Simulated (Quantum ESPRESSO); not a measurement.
# The (110) face of zinc-blende SiC (14-atom slab): surface electronic structure, part 3 of 6

How far below the vacuum do the levels of the (110) face of zinc-blende SiC (14-atom slab) lie, and where along the normal do they sit?

Quantum ESPRESSO 7.5; DFT, PBEsol, plane waves, ultrasoft GBRV pseudopotentials, scalar-relativistic.

So far, work function, upper face (eV): step 4 (planar potential and vacuum level) 5.45.

## (5) Projected DOS and spectra

projwfc.x splits the states by atom and shell, which the spectra need, since each shell has its own cross section.

projwfc.in reads:

```
&projwfc
  prefix = 'pes'
  outdir = './tmp'
  filpdos = 'pes'
  ngauss = 0
  degauss = 0.00882
  DeltaE = 0.05
  Emin = -28.41
  Emax = 13.59
/
```

Launch:

```
> OMP_NUM_THREADS=1 mpirun -n 4 projwfc.x -in projwfc.in > projwfc.out
```

The program printed:

```text
[banner, memory and clock lines left out]
Program PROJWFC v.7.5 starts

          URL

     ./tmp/pes.save/

     IMPORTANT: XC functional enforced from input :
     Exchange-correlation= PBESOL
                           (   1   4  10   8   0   0   0)
     Any further DFT definition will be discarded
     Please, verify this is what you really want

     negative rho (up, down):  1.065E-03 0.000E+00

     Gaussian broadening (read from input): ngauss,degauss=   0    0.008820

     Calling projwave ....
     one sub-group per band group will be used

     linear algebra parallelized on   4 procs

  Problem Sizes
  natomwfc =           56
  nx       =           28
  nbnd     =           40
  nkstot   =           20
  npwx     =         2323
  nkb      =          182

     Atomic states used for projection
     (read from pseudopotential files):

     state #   1: atom   1 (C  ), wfc  1 (l=0 m= 1)
     state #   2: atom   1 (C  ), wfc  2 (l=1 m= 1)
     state #   3: atom   1 (C  ), wfc  2 (l=1 m= 2)
     state #   4: atom   1 (C  ), wfc  2 (l=1 m= 3)
     state #   5: atom   2 (Si ), wfc  1 (l=0 m= 1)
     state #   6: atom   2 (Si ), wfc  2 (l=1 m= 1)
     state #   7: atom   2 (Si ), wfc  2 (l=1 m= 2)
     state #   8: atom   2 (Si ), wfc  2 (l=1 m= 3)
     state #   9: atom   3 (Si ), wfc  1 (l=0 m= 1)
     state #  10: atom   3 (Si ), wfc  2 (l=1 m= 1)
     state #  11: atom   3 (Si ), wfc  2 (l=1 m= 2)
     state #  12: atom   3 (Si ), wfc  2 (l=1 m= 3)
     state #  13: atom   4 (C  ), wfc  1 (l=0 m= 1)
     state #  14: atom   4 (C  ), wfc  2 (l=1 m= 1)
     state #  15: atom   4 (C  ), wfc  2 (l=1 m= 2)
     state #  16: atom   4 (C  ), wfc  2 (l=1 m= 3)
     state #  17: atom   5 (Si ), wfc  1 (l=0 m= 1)
     state #  18: atom   5 (Si ), wfc  2 (l=1 m= 1)
     state #  19: atom   5 (Si ), wfc  2 (l=1 m= 2)
     state #  20: atom   5 (Si ), wfc  2 (l=1 m= 3)
     state #  21: atom   6 (C  ), wfc  1 (l=0 m= 1)
     state #  22: atom   6 (C  ), wfc  2 (l=1 m= 1)
     state #  23: atom   6 (C  ), wfc  2 (l=1 m= 2)
     state #  24: atom   6 (C  ), wfc  2 (l=1 m= 3)
     state #  25: atom   7 (Si ), wfc  1 (l=0 m= 1)
     state #  26: atom   7 (Si ), wfc  2 (l=1 m= 1)
     state #  27: atom   7 (Si ), wfc  2 (l=1 m= 2)
     state #  28: atom   7 (Si ), wfc  2 (l=1 m= 3)
     state #  29: atom   8 (C  ), wfc  1 (l=0 m= 1)
     state #  30: atom   8 (C  ), wfc  2 (l=1 m= 1)
     state #  31: atom   8 (C  ), wfc  2 (l=1 m= 2)
     state #  32: atom   8 (C  ), wfc  2 (l=1 m= 3)
[...]
state #  41: atom  11 (Si ), wfc  1 (l=0 m= 1)
     state #  42: atom  11 (Si ), wfc  2 (l=1 m= 1)
     state #  43: atom  11 (Si ), wfc  2 (l=1 m= 2)
     state #  44: atom  11 (Si ), wfc  2 (l=1 m= 3)
     state #  45: atom  12 (C  ), wfc  1 (l=0 m= 1)
     state #  46: atom  12 (C  ), wfc  2 (l=1 m= 1)
     state #  47: atom  12 (C  ), wfc  2 (l=1 m= 2)
     state #  48: atom  12 (C  ), wfc  2 (l=1 m= 3)
     state #  49: atom  13 (Si ), wfc  1 (l=0 m= 1)
     state #  50: atom  13 (Si ), wfc  2 (l=1 m= 1)
     state #  51: atom  13 (Si ), wfc  2 (l=1 m= 2)
     state #  52: atom  13 (Si ), wfc  2 (l=1 m= 3)
     state #  53: atom  14 (C  ), wfc  1 (l=0 m= 1)
     state #  54: atom  14 (C  ), wfc  2 (l=1 m= 1)
     state #  55: atom  14 (C  ), wfc  2 (l=1 m= 2)
     state #  56: atom  14 (C  ), wfc  2 (l=1 m= 3)

 k =   0.0000000000  0.0000000000  0.0000000000
==== e(   1) =   -14.25242 eV ====
     psi = 0.109*[#  25]+0.101*[#  17]+0.101*[#  33]+0.096*[#  29]+0.082*[#  21]
          +0.082*[#  37]+0.067*[#   9]+0.067*[#  41]+0.061*[#  13]+0.061*[#  45]
          +0.034*[#   5]+0.034*[#  49]+0.021*[#   1]+0.021*[#  53]+0.014*[#   6]
          +0.014*[#  50]+0.007*[#  10]+0.007*[#  42]+0.006*[#   2]+0.006*[#  54]
          +0.002*[#  14]+0.002*[#  46]+0.001*[#  18]+0.001*[#  34]
    |psi|^2 = 0.997
==== e(   2) =   -13.72715 eV ====
     psi = 0.101*[#  13]+0.101*[#  45]+0.095*[#   9]+0.095*[#  41]+0.067*[#   5]
          +0.067*[#  49]+0.050*[#   1]+0.050*[#  26]+0.050*[#  53]+0.045*[#  17]
          +0.045*[#  33]+0.042*[#  21]+0.042*[#  37]+0.031*[#  18]+0.031*[#  34]
          +0.015*[#   6]+0.015*[#  50]+0.014*[#  30]+0.010*[#   2]+0.010*[#  54]
          +0.008*[#  22]+0.008*[#  38]
    |psi|^2 = 0.997
==== e(   3) =   -12.64072 eV ====
     psi = 0.114*[#  29]+0.083*[#  25]+0.071*[#  18]+0.071*[#  34]+0.068*[#   1]
          +0.068*[#   5]+0.068*[#  49]+0.068*[#  53]+0.050*[#  13]+0.050*[#  45]
          +0.038*[#   9]+0.038*[#  41]+0.032*[#  10]+0.032*[#  42]+0.021*[#  22]
          +0.021*[#  38]+0.016*[#  21]+0.016*[#  37]+0.013*[#  17]+0.013*[#  33]
          +0.010*[#  14]+0.010*[#  46]+0.007*[#   2]+0.007*[#  54]+0.002*[#  28]
          +0.002*[#   6]+0.002*[#  50]+0.001*[#   4]+0.001*[#  56]+0.001*[#   8]
          +0.001*[#  52]
    |psi|^2 = 0.996
==== e(   4) =   -11.11697 eV ====
     psi = 0.109*[#  21]+0.109*[#  37]+0.099*[#   1]+0.099*[#  53]+0.075*[#  26]
          +0.071*[#  10]+0.071*[#  42]+0.065*[#   5]+0.065*[#  49]+0.057*[#  17]
          +0.057*[#  33]+0.024*[#  30]+0.021*[#  14]+0.021*[#  46]+0.007*[#  20]
          +0.007*[#  36]+0.006*[#   8]+0.006*[#  52]+0.004*[#   4]+0.004*[#  56]
          +0.003*[#   6]+0.003*[#  50]+0.003*[#   2]+0.003*[#  54]+0.002*[#  24]
          +0.002*[#  40]
    |psi|^2 = 0.996
==== e(   5) =    -9.86086 eV ====
     psi = 0.125*[#   1]+0.125*[#  53]+0.114*[#  29]+0.057*[#  13]+0.057*[#  45]
          +0.043*[#   5]+0.043*[#  49]+0.037*[#  18]+0.037*[#  34]+0.036*[#  10]
[...]
+0.006*[#  33]+0.003*[#  20]+0.003*[#  36]+0.002*[#  32]
    |psi|^2 = 0.995
==== e(   6) =    -9.31713 eV ====
     psi = 0.149*[#  13]+0.149*[#  45]+0.078*[#   1]+0.078*[#  53]+0.072*[#  12]
[...]
+0.001*[#   2]+0.001*[#  54]
    |psi|^2 = 0.994
==== e(   7) =    -9.29235 eV ====
     psi = 0.146*[#  29]+0.128*[#  21]+0.128*[#  37]+0.095*[#  28]+0.082*[#  20]
[...]
|psi|^2 = 0.994
==== e(   8) =    -6.70277 eV ====
     psi = 0.142*[#  32]+0.121*[#  24]+0.121*[#  40]+0.091*[#  16]+0.091*[#  48]
[...]
+0.001*[#   6]+0.001*[#  50]
    |psi|^2 = 0.997
==== e(   9) =    -6.31423 eV ====
     psi = 0.146*[#  16]+0.146*[#  48]+0.100*[#   9]+0.100*[#  41]+0.058*[#  24]
[...]
+0.002*[#  26]+0.001*[#  18]+0.001*[#  34]
    |psi|^2 = 0.996
==== e(  10) =    -5.61664 eV ====
     psi = 0.085*[#  22]+0.085*[#  38]+0.081*[#  25]+0.062*[#  28]+0.056*[#  32]
[...]
+0.001*[#  50]
    |psi|^2 = 0.995
==== e(  11) =    -4.53198 eV ====
     psi = 0.255*[#  30]+0.092*[#  20]+0.092*[#  36]+0.057*[#  14]+0.057*[#  46]
[...]
|psi|^2 = 0.996
[...]
+0.003*[#  33]+0.002*[#  13]+0.002*[#  45]
[...]
+0.029*[#  19]+0.029*[#  35]
[...]
+0.002*[#  56]
[...]
+0.024*[#  19]+0.024*[#  35]+0.019*[#  11]+0.019*[#  43]
[...]
+0.003*[#  11]+0.003*[#  43]
[...]
+0.002*[#  48]+0.001*[#   1]+0.001*[#  29]+0.001*[#  53]
[...]
+0.002*[#  36]
[...]
+0.007*[#  23]+0.007*[#  39]+0.002*[#  19]+0.002*[#  35]
[...]
+0.006*[#   7]+0.006*[#  51]
[...]
+0.003*[#  11]+0.003*[#  43]
[...]
+0.001*[#  44]+0.001*[#  13]+0.001*[#  45]
[...]
+0.003*[#  50]+0.001*[#  10]+0.001*[#  42]
[...]
+0.002*[#  38]+0.001*[#  32]
[...]
+0.002*[#  18]+0.002*[#  34]+0.001*[#  14]+0.001*[#  46]
[...]
+0.004*[#  21]+0.004*[#  37]+0.001*[#  16]+0.001*[#  48]
[...]
+0.002*[#  56]+0.002*[#  13]+0.002*[#  45]
[...]
+0.001*[#  36]+0.001*[#  37]+0.001*[#  29]
[...]
+0.002*[#  53]+0.001*[#   5]+0.001*[#  49]
[...]
+0.001*[#  18]+0.001*[#  34]
[...]
+0.002*[#  34]+0.002*[#  22]+0.002*[#  38]
[...]
+0.002*[#  53]+0.002*[#  30]
[...]
+0.001*[#  14]+0.001*[#  46]
[...]
k =   0.0000000000  0.1178510939  0.0000000000
[...]
+0.001*[#  34]
[...]
+0.002*[#   4]+0.002*[#  56]+0.001*[#  24]+0.001*[#  40]
[...]
+0.001*[#  20]+0.001*[#  36]+0.001*[#  48]
[...]
+0.002*[#  40]
[...]
+0.001*[#  42]
[...]
+0.003*[#  38]
[...]
+0.003*[#  54]+0.001*[#  30]
[...]
+0.003*[#  52]+0.002*[#  10]+0.002*[#  42]
[...]
+0.002*[#  46]
[...]
+0.003*[#  44]
[...]
+0.006*[#  34]+0.004*[#  17]+0.004*[#  33]
[...]
+0.003*[#  42]+0.002*[#   4]+0.002*[#  56]
[...]
+0.004*[#  33]+0.002*[#  21]+0.002*[#  37]
[...]
+0.003*[#  24]+0.003*[#  33]+0.003*[#  40]
[...]
+0.054*[#  11]+0.054*[#  43]+0.034*[#   7]+0.034*[#  51]
[...]
+0.028*[#  19]+0.028*[#  35]
[...]
+0.004*[#  50]+0.002*[#   2]+0.002*[#  54]
[...]
+0.024*[#  19]+0.024*[#  35]+0.016*[#  11]+0.016*[#  43]
[...]
+0.004*[#  37]+0.003*[#   5]+0.003*[#  49]
[...]
+0.006*[#  11]+0.006*[#  43]
[...]
+0.001*[#  37]
[...]
+0.001*[#  29]
[...]
+0.002*[#  22]+0.002*[#  38]+0.001*[#   8]+0.001*[#  52]
[...]
+0.002*[#  30]
[...]
k =   0.0000000000  0.2357021879  0.0000000000
[...]
+0.004*[#   4]+0.004*[#  24]+0.004*[#  40]+0.004*[#  56]
[...]
+0.004*[#  21]+0.004*[#  37]+0.003*[#   5]+0.003*[#  49]
[...]
+0.049*[#  11]+0.049*[#  43]+0.039*[#   7]+0.039*[#  51]
[...]
+0.008*[#  15]+0.008*[#  47]+0.007*[#  11]+0.007*[#  43]
[...]
k =   0.0000000000 -0.3535532818  0.0000000000
[...]
+0.001*[#  15]+0.001*[#  47]
[...]
+0.002*[#   3]+0.002*[#  55]
[...]
+0.002*[#  18]+0.002*[#  34]
[...]
+0.003*[#  40]+0.002*[#  10]+0.002*[#  42]
[...]
k =   0.1250000000  0.0000000000  0.0000000000
[...]
+0.001*[#  55]+0.001*[#  18]+0.001*[#  34]
[...]
+0.001*[#  56]
[...]
+0.002*[#  23]+0.002*[#  39]+0.001*[#  24]+0.001*[#  40]
[...]
+0.001*[#  32]
[...]
+0.001*[#  18]+0.001*[#  34]+0.001*[#  51]+0.001*[#  54]
[...]
+0.002*[#  56]+0.001*[#   2]+0.001*[#  54]
[...]
+0.001*[#  43]
[...]
+0.002*[#  21]+0.002*[#  37]+0.001*[#   1]+0.001*[#  53]
[...]
+0.001*[#   3]+0.001*[#  55]+0.001*[#   7]
[...]
+0.003*[#  27]+0.003*[#  11]+0.003*[#  43]
    |psi|^2 =
[... cut ...]
 27]+0.028*[#  13]
[...]
+0.004*[#  48]+0.003*[#  23]+0.003*[#  39]
[...]
+0.001*[#  36]
[...]
+0.001*[#  48]
[...]
+0.001*[#  50]+0.001*[#  23]+0.001*[#  39]
[...]
+0.001*[#   6]+0.001*[#  50]
[...]
+0.002*[#  45]+0.001*[#   4]+0.001*[#  56]
[...]
+0.004*[#   7]+0.004*[#  51]+0.002*[#  10]+0.002*[#  42]
[...]
+0.002*[#  43]+0.002*[#  46]+0.001*[#  24]+0.001*[#  40]
[...]
+0.002*[#  38]+0.002*[#  43]
[...]
+0.001*[#  18]+0.001*[#  34]
[...]
+0.001*[#  53]
[...]
+0.001*[#  42]
[...]
|psi|^2 = 0.989
==== e(  22) =    -1.34873 eV ====
     psi = 0.091*[#   2]+0.091*[#  54]+0.082*[#   4]+0.082*[#  56]+0.068*[#  32]
[...]
+0.002*[#  11]+0.002*[#  43]
    |psi|^2 = 0.987
==== e(  23) =    -0.93745 eV ====
     psi = 0.132*[#  16]+0.132*[#  48]+0.095*[#  22]+0.095*[#  38]+0.042*[#  12]
[...]
+0.002*[#  37]+0.001*[#  30]+0.001*[#  17]+0.001*[#  33]
    |psi|^2 = 0.986
==== e(  24) =    -0.65821 eV ====
     psi = 0.137*[#  32]+0.086*[#  24]+0.086*[#  40]+0.085*[#  31]+0.057*[#  23]
[...]
+0.001*[#  21]+0.001*[#  22]+0.001*[#  37]+0.001*[#  38]
    |psi|^2 = 0.987
==== e(  25) =    -0.35025 eV ====
     psi = 0.115*[#  24]+0.115*[#  40]+0.086*[#  32]+0.070*[#  31]+0.053*[#  28]
[...]
+0.002*[#  17]+0.002*[#  33]+0.001*[#  18]+0.001*[#  34]
    |psi|^2 = 0.986
==== e(  26) =    -0.30139 eV ====
     psi = 0.119*[#  30]+0.081*[#   4]+0.081*[#  56]+0.065*[#  22]+0.065*[#  38]
[...]
+0.001*[#  49]
    |psi|^2 = 0.986
==== e(  27) =     1.30087 eV ====
     psi = 0.219*[#   2]+0.219*[#  54]+0.097*[#   4]+0.097*[#  56]+0.040*[#   1]
[...]
|psi|^2 = 0.964
==== e(  28) =     1.50632 eV ====
     psi = 0.229*[#   2]+0.229*[#  54]+0.088*[#   4]+0.088*[#  56]+0.051*[#  22]
[...]
+0.006*[#  30]+0.003*[#   3]+0.003*[#  55]+0.002*[#  11]+0.002*[#  43]
          +0.002*[#  26]+0.001*[#  21]+0.001*[#  37]+0.001*[#  13]+0.001*[#  45]

    |psi|^2 = 0.967
==== e(  29) =     3.23760 eV ====
     psi = 0.210*[#   6]+0.210*[#  50]+0.111*[#   8]+0.111*[#  52]+0.031*[#   5]
          +0.031*[#  49]+0.017*[#  13]+0.017*[#  45]+0.014*[#  14]+0.014*[#  46]
          +0.012*[#  16]+0.012*[#  17]+0.012*[#  33]+0.012*[#  48]+0.012*[#  20]
          +0.012*[#  36]+0.010*[#   9]+0.010*[#  41]+0.010*[#  32]+0.008*[#   2]
          +0.008*[#  54]+0.007*[#  29]+0.007*[#  15]+0.007*[#  47]+0.005*[#  24]
          +0.005*[#  40]+0.005*[#  10]+0.005*[#  42]+0.004*[#   1]+0.004*[#   3]
          +0.004*[#  53]+0.004*[#  55]+0.003*[#   4]+0.003*[#  56]+0.003*[#  12]
          +0.003*[#  44]+0.003*[#  25]
```

Wall time 1.9 s (4 MPI ranks of Arm Neoverse V1, shared host); 7.4 s of CPU time.

Numbers from this step:

```yaml
zero_of_energy: Fermi level
share_of_occupied_states_in_no_projected_shell: 0.0106 of the occupied states in the window
dos_at_the_fermi_level: 0.9754 states/eV/cell
```

The DOS has structure finer than the step of the table below, so its rows give means over 2 eV, whole bins alone (the curve runs from -16.2 to 5.63 eV). Peaks (eV: height): total -7.7: 8.14, -3.6: 10.3, -2.6: 9.04, -1.9: 8.34; C 2p -3.6: 6.37, -2.6: 6.20, -1.9: 6.17, -0.5: 6.12; Si 3p -5.0: 1.96, -3.6: 3.29, -2.7: 2.47, 2.1: 2.89; C 2s -12.5: 2.13, -12.1: 2.32, -11.6: 2.89, -11.1: 2.31; Si 3s -13.5: 0.893, -12.5: 0.995, -7.7: 2.22, 5.1: 1.04.

DOS against E, zero at the Fermi level; means over each step; values in states/eV/cell:

```
E (eV)  total    C 2p  Si 3p    C 2s   Si 3s
   -14   1.91   0.167  0.506   0.707   0.517
   -12   4.01   0.273   1.20    1.87   0.640
   -10  0.726  0.0331  0.266   0.392  0.0305
    -8   3.69    1.83  0.672   0.242   0.928
    -6   3.55    1.84  0.967   0.338   0.373
    -4   6.22    3.71   1.90   0.247   0.298
    -2   5.46    3.89   1.31  0.0908  0.0882
     0   2.23    1.68  0.319   0.127  0.0237
     2   2.41   0.463   1.34   0.217   0.190
     4   3.71   0.731   1.30   0.395   0.402
```

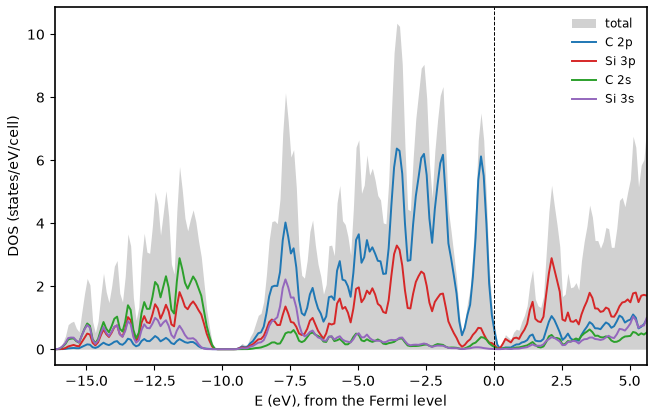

DOS against E.

Sums over each group's atoms; a table of it gives point samples, which can step over narrow peaks. DOS of the group against E, zero at the Fermi level; 7 of 20 lines; values in states/eV:

```
E (eV)  other layers: C 2p  other layers: Si 3p  layer 2: C 2p  middle: C 2p  layer 3: C 2p  layer 1: C 2p  other layers: C 2s
 -15.0              0.0520                0.163         0.0149        0.0230         0.0197         0.0174               0.297
 -12.5               0.151                0.528         0.0609        0.0649         0.0422         0.0479               0.832
 -10.0                   0               3.2e-5              0             0              0              0              5.6e-5
  -7.5                1.32                0.402          0.519         0.610          0.531          0.275               0.239
  -5.0                1.32                0.710          0.583         0.453          0.422          0.318               0.161
  -2.5                2.36                0.908          0.793         0.909          0.866          0.696              0.0626
   0.0               0.409               0.0581         0.0318       0.00479         0.0601          0.317              0.0390
   2.5               0.187                0.616         0.0488        0.0420         0.0291          0.109              0.0971
   5.0               0.428                0.623          0.117         0.109          0.171          0.140               0.194
```

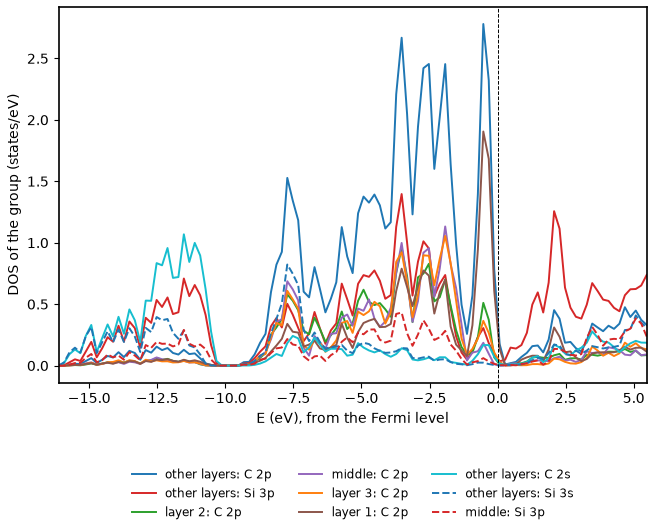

DOS of the group, plotted against E.

This run's widths, added to any smearing of the DOS itself: Gaussian 0.35 eV, Lorentzian 0.2 eV plus 0.03 an eV of depth. Intensity against binding energy, zero at the Fermi level; values in % of the maximum within 13 eV:

```
binding energy (eV)  21.2 eV  100 eV  1253.6 eV  1486.7 eV  9251.7 eV
                  0     27.1    24.8       7.64       7.19       3.56
                  2     93.4    81.9       29.2       27.3       13.0
                  4     68.7    73.3       42.1       40.8       26.8
                  6     37.2    48.0       41.5       41.5       34.2
                  8     42.1    55.7       71.2       73.4       75.7
                 10     2.94    13.1       15.1       15.0       10.7
                 12        -    75.0       98.8       98.6       75.1
                 14        -    37.5       57.2       57.9       50.2
                 16        -    7.30       12.6       12.9       12.0
```

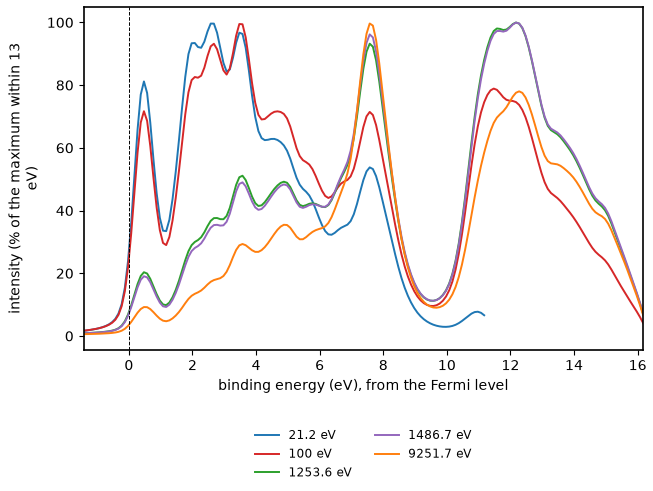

Intensity, plotted against binding energy.

(Part 3 of 6 ends here.)

[Logs are printed without paths, hosts, clocks, repeated set-up lines and the standing remarks that a program may print on its own settings, such as how far it seeks lower states.]

[Hosts, paths, dates, database ids (printed as entryN), source tags and the programs' standing remarks are cut or masked in the printed files.]

[Maps of the electrostatic potential energy from the unnamed code leave out the sawtooth potential of an applied field or a dipole correction, so their vacuum need not be flat; work functions include it.]
